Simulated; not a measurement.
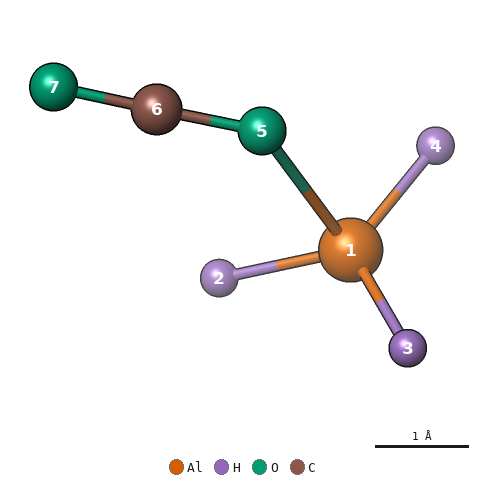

Orthographic view. Depth is shown by fading: the farther an atom, the more it takes the colour of the background. The geometry was computed by an optimisation with PBE0-D4/def2-TZVP.

Give the geometry as a Z-matrix, atoms in numerical order, with these reference atoms: 2 to 1; 3 to 1, 2; 4 to 1, 3, 2; 5 to 1, 4, 2; 6 to 5, 1, 4; 7 to 6, 2, 1.

```
Al 
H    1   1.596
H    1   1.587   2   118.8
H    1   1.587   3   120.4   2  -163.7
O    1   2.221   4    96.7   2   -94.6
C    5   1.167   1   126.6   4   119.2
O    6   1.146   2   115.2   1   180.0
```

Run time: the PBE0-D4/def2-TZVP run behind this (7 atoms in its input) took 34 s of wall time on 2 threads of Arm Neoverse V1. The host was shared with other jobs. The program was a development build.
